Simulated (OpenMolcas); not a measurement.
## Run report: SiNH$_{4}$, excited-state calculation (part 1 of 3)

SiNH$_{4}$, multiplicity 2, SMILES [NH][SiH3], computed with CASPT2/ANO-L-VTZP (OpenMolcas 26.06).

The geometry comes from this level: PBE0-D4/def2-TZVP.

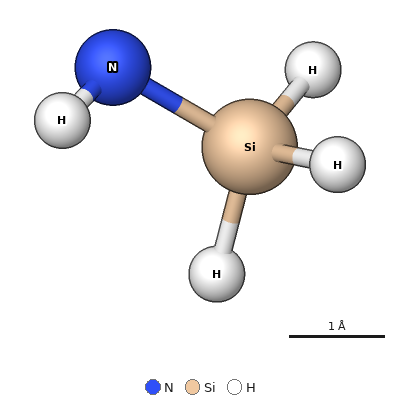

Figure 1. The input geometry (ball-and-stick view, seen at a tilt).

Input file:
```
>>> EXPORT MOLCAS_PRINT=2

&GATEWAY
 Coord=struct.xyz
 Basis=ANO-L-VTZP
 Group=NoSym
 RICD

&SEWARD

&RASSCF
 FileOrb=$CurrDir/step2.RasOrb
 Spin=2
 Nactel=3 0 0
 Inactive=11
 Ras2=3
 CIRoot=3 3 1
 OrbListing=Nothing

&CASPT2
 XMultistate=all
 IPEA=0.25
 Shift=0.3

&RASSI
 NrOfJobIphs=1 all
 IphNames
 JOBMIX
 EJob
```

File struct.xyz:
```
6

N      0.592100    -0.835200     0.909500
Si    -0.203700     0.347600    -0.110000
H      0.922800    -1.640700     0.372700
H     -1.310600    -0.282300    -0.885500
H      0.789500     0.911800    -1.068900
H     -0.748100     1.434800     0.736200
```

Run on 1 thread of Intel Xeon @ 2.50GHz (Skylake/Cascade Lake), 160 GiB of memory available, shared host.

Launch command:
```bash
export MOLCAS_MEM=1860
pymolcas step5.inp > step5.log
```

What the program printed:
```
--- Start Module: gateway ---

                                              &GATEWAY

                       available to each process: 1.9 GB of memory, 1 thread

++    Symmetry information:
      ---------------------

                    Character Table for C1

                             E
                    a        1  x, y, xy, Rz, z, xz, Ry, yz, Rx, I
--

++    Basis set information:
      ----------------------

      Basis set label: N.ANO-L...4S3P2D1F.

      Electronic valence basis set:
      ------------------
      Associated Effective Charge   7.000000 au
      Associated Actual Charge      7.000000 au
      Nuclear Model: Point charge

      Shell  nPrim  nBasis  Cartesian Spherical Contaminant
         s      14       4        X
         p       9       3        X
         d       4       2                 X
         f       3       1                 X

      Basis set label: SI.ANO-L...5S4P2D1F.

      Electronic valence basis set:
      ------------------
      Associated Effective Charge  14.000000 au
      Associated Actual Charge     14.000000 au
      Nuclear Model: Point charge

      Shell  nPrim  nBasis  Cartesian Spherical Contaminant
         s      17       5        X
         p      12       4        X
         d       5       2                 X
         f       4       1                 X

      Basis set label: H.ANO-L...3S2P1D.

      Electronic valence basis set:
      ------------------
      Associated Effective Charge   1.000000 au
      Associated Actual Charge      1.000000 au
      Nuclear Model: Point charge

      Shell  nPrim  nBasis  Cartesian Spherical Contaminant
         s       8       3        X
         p       4       2        X
         d       3       1                 X
--

++    Molecular structure info:
      -------------------------

                    ************************************************
                    **** Cartesian Coordinates / bohr, angstrom ****
                    ************************************************

     Center  Label                x              y              z                     x              y              z
        1      N1               1.118907      -1.578299       1.718706              0.592100      -0.835200       0.909500
        2      SI2             -0.384937       0.656869      -0.207870             -0.203700       0.347600      -0.110000
        3      H3               1.743839      -3.100474       0.704301              0.922800      -1.640700       0.372700
        4      H4              -2.476675      -0.533470      -1.673352             -1.310600      -0.282300      -0.885500
        5      H5               1.491939       1.723052      -2.019928              0.789500       0.911800      -1.068900
        6      H6              -1.413704       2.711379       1.391216             -0.748100       1.434800       0.736200

                    ***************************************
                    *    InterNuclear Distances / bohr    *
                    ***************************************

               1 N1            2 SI2           3 H3            4 H4            5 H5            6 H6
    1 N1       0.000000
    2 SI2      3.311981        0.000000
    3 H3       1.933022        4.413770        0.000000
    4 H4       5.052320        2.817785        5.482288        0.000000
    5 H5       5.001546        2.818327        5.545384        4.578417        0.000000
    6 H6       4.992265        2.799366        6.649779        4.588086        4.588623        0.000000

                    *******************************************
                    *    InterNuclear Distances / angstrom    *
                    *******************************************

               1 N1            2 SI2           3 H3            4 H4            5 H5            6 H6
    1 N1       0.000000
    2 SI2      1.752625        0.000000
    3 H3       1.022911        2.335667        0.000000
    4 H4       2.673573        1.491108        2.901102        0.000000
    5 H5       2.646704        1.491394        2.934491        2.422794        0.000000
    6 H6       2.641793        1.481361        3.518912        2.427911        2.428195        0.000000

                    **************************************
                    *    Valence Bond Angles / degree    *
                    **************************************
                          Atom centers                 Phi
                      4 H4       2 SI2      5 H5       108.65
                      4 H4       2 SI2      6 H6       109.53
                      5 H5       2 SI2      6 H6       109.53
--

            Nuclear Potential Energy             56.67442510 au

--- Stop Module: gateway /rc=_RC_ALL_IS_WELL_ ---
--- Module gateway spent 1 second ---

--- Start Module: seward ---

                                              &SEWARD

                       available to each process: 1.9 GB of memory, 1 thread

               SEWARD will generate:
                  Multipole Moment integrals up to order  2
                  Kinetic Energy integrals
                  Nuclear Attraction integrals (point charge)
                  One-Electron Hamiltonian integrals
                  Velocity integrals
                  Orbital angular momentum around (  0.0921  -0.0634   0.3617 )
                  Velocity quadrupole around (  0.0921  -0.0634   0.3617 )
                  RI decomposed two-electron repulsion integrals stored Cholesky style
                   - acCD auxiliary basis
                   - CD Threshold:   1.00E-04

                   Integrals are discarded if absolute value <: 1.00E-14
                   Integral cutoff threshold is set to       <: 1.00E-16

            Nuclear Potential Energy             56.67442510 au

      Basis set specifications :
      Symmetry species         a
      Basis functions          120

--- Stop Module: seward /rc=_RC_ALL_IS_WELL_ ---
--- Module seward spent 4 seconds ---

--- Start Module: rasscf ---

                                              &RASSCF

                       available to each process: 1.9 GB of memory, 1 thread

      Header of the ONEINT file:
      --------------------------

      OrdInt status: non-squared

      Cartesian coordinates in angstrom:
      -----------------------------------------------------
      No.  Label        X            Y            Z
      -----------------------------------------------------
       1   N1         0.59210000  -0.83520000   0.90950000
       2   SI2       -0.20370000   0.34760000  -0.11000000
       3   H3         0.92280000  -1.64070000   0.37270000
       4   H4        -1.31060000  -0.28230000  -0.88550000
       5   H5         0.78950000   0.91180000  -1.06890000
       6   H6        -0.74810000   1.43480000   0.73620000
      -----------------------------------------------------
      Nuclear repulsion energy =   56.67442510

++    Wave function specifications:
      -----------------------------

      Number of closed shell electrons          22
      Number of electrons in active shells       3
      Max number of holes in RAS1 space          0
      Max nr of electrons in RAS3 space          0
      Number of inactive orbitals               11
      Number of active orbitals                  3
      Number of secondary orbitals             106
      Spin quantum number                      0.5
      State symmetry                             1
--

++    Orbital specifications:
      -----------------------

      Symmetry species                           1
                                                 a
      Frozen orbitals                            0
      Inactive orbitals                         11
      Active orbitals                            3
      RAS1 orbitals                              0
      RAS2 orbitals                              3
      RAS3 orbitals                              0
      Secondary orbitals                       106
      Deleted orbitals                           0
      Number of basis functions                120
--

++    CI expansion specifications:
      ----------------------------

      Number of CSFs                             8
      Number of determinants                     9
      Number of root(s) required                 3
      Root chosen for geometry opt.              3
      CI roots used                              1     2     3
      weights                                0.333 0.333 0.333
      highest root included in the CI            3
      max. size of the explicit Hamiltonian      8
--

++    Optimization specifications:
      ----------------------------

      RASSCF algorithm: LK RI/DF
      Maximum number of macro iterations       200
      Maximum number of SX iterations          100
      Threshold for RASSCF energy            1.000E-08
      Threshold for max MO rotation          1.000E-01
      Threshold for max BLB element          1.000E-04
      Level shift parameter                  5.000E-01
      Make Quasi-Newton update
--

      The MO-coefficients are taken from the file:
      step2.RasOrb
      Title: RASSCF average (pseudo-natural) orbitals

      Total molecular charge    0.00

      ************************************************************************************************************************
      *                                            Wave function control section                                             *
      ************************************************************************************************************************

                                         RASSCF iterations: Energy and convergence statistics
                                         ----------------------------------------------------

          iter iter root      energy       change     param      element    value   shift minimum  type update hh:mm:ss
 Nr of preliminary CI iterations:   1
        1   1    3    0  -345.60499753    0.00E+00   1.78E-05   14  16 1  3.34E-06   0.28   0.00    SX    NO    0:00:00
        2   1    3    0  -345.60499753   -4.41E-10   1.51E-05   14  16 1  2.84E-06   0.28   0.00    SX    NO    0:00:00
        3   1    2    0  -345.60499753   -1.96E-10   1.30E-05   14  16 1  2.44E-06   0.28   0.00    SX    NO    0:00:00
        4   1    2    0  -345.60499753   -1.16E-10  -1.11E-05   14  16 1  2.10E-06   0.28   0.00    SX    NO    0:00:00
      Convergence after  4 iterations
        5   1    2    0  -345.60499753   -7.62E-11  -1.11E-05   14  16 1  1.81E-06   0.28   0.00    SX    NO    0:00:00

      ************************************************************************************************************************
                                                      Wave function printout:
                       occupation of active orbitals, and spin coupling of open shells (u,d: Spin up or down)
      ************************************************************************************************************************

      Note: transformation to natural orbitals
      has been made, which may change the order of the CSFs.

      printout of CI-coefficients larger than  0.05 for root  1
      energy=    -345.703775
      conf/sym  111     Coeff  Weight
             1  2u0   0.99922 0.99843

      printout of CI-coefficients larger than  0.05 for root  2
      energy=    -345.661801
      conf/sym  111     Coeff  Weight
             2  u20  -0.99919 0.99838

      printout of CI-coefficients larger than  0.05 for root  3
      energy=    -345.449416
      conf/sym  111     Coeff  Weight
             6  uud  -0.99993 0.99986

      Natural orbitals and occupation numbers for root  1
      sym 1:   1.999867   1.000000   0.000133

      Natural orbitals and occupation numbers for root  2
      sym 1:   1.000035   1.999832   0.000133

      Natural orbitals and occupation numbers for root  3
      sym 1:   0.986746   1.000000   1.013254

      ************************************************************************************************************************
      *                                                    Final results                                                     *
      ************************************************************************************************************************

++    Final optimization conditions:
      ------------------------------

      Average CI energy                            -345.60499753
      RASSCF energy for state  3                   -345.44941611
      Super-CI energy                                -0.00000000
      RASSCF energy change                           -0.00000000
      Max change in MO coefficients              -2.237E-05
      Max non-diagonal density matrix element    -1.115E-05
      Maximum BLB matrix element                  1.815E-06
      (orbital pair  14,  16 in symmetry   1)
      Norm of electronic gradient            3.041E-01
--

      Final state energy(ies):
      ------------------------

::    RASSCF root number  1 Total energy:   -345.70377533
::    RASSCF root number  2 Total energy:   -345.66180115
::    RASSCF root number  3 Total energy:   -345.44941611
      Von Neumann Entropy (Root   1) =  0.50102

      Mulliken population analysis for root number:  1
      -----------------------------------------------

++    Molecular charges:
      ------------------

      Mulliken charges per centre
      ---------------------------

                N1      SI2     H3      H4      H5      H6
      Total    7.6860 13.8613  0.5143  0.9803  0.9791  0.9790

      N-E     -0.6860  0.1387  0.4857  0.0197  0.0209  0.0210

      Total electronic charge=   25.000000

      Total            charge=   -0.000000
--

      Expectation values of various properties for root number:  1
      -----------------------------------------------------------

++    Molecular properties:
      ---------------------

      Charge (e):
                      =   -0.0000
      Dipole Moment (debye):
      Origin of the operator (angstrom)=    0.0488   -0.0335    0.1914
                   X= -2.4442E-01               Y= -2.5240E-01               Z= -1.9911E+00           Total=  2.0218E+00
      Quadrupole Moment (debye*angstrom):
      Origin of the operator (angstrom)=    0.0488   -0.0335    0.1914
                  XX= -2.0852E+01              XY= -8.5481E-01              XZ= -1.2756E+00              YY= -1.8929E+01
                  YZ=  1.4501E+00              ZZ= -2.3987E+01
      In traceless form (debye*angstrom)
                  XX=  6.0615E-01              XY= -1.2822E+00              XZ= -1.9133E+00              YY=  3.4902E+00
                  YZ=  2.1751E+00              ZZ= -4.0964E+00
--

      Mulliken spin population analysis for root number:  1
      ---------------------------------------------------

++    Molecular charges:
      ------------------

      Mulliken spin population per centre
      ---------------------------

                N1      SI2     H3      H4      H5      H6
      Total    0.9030  0.0613  0.0178  0.0080  0.0098  0.0002

      Total electronic spin=    1.000000
--
```

Timing: the OpenMolcas run behind this (6 atoms in its input) took 21 s (wall time) on one thread of Intel Xeon Platinum 8259CL (Skylake/Cascade Lake). The machine was shared with other jobs.
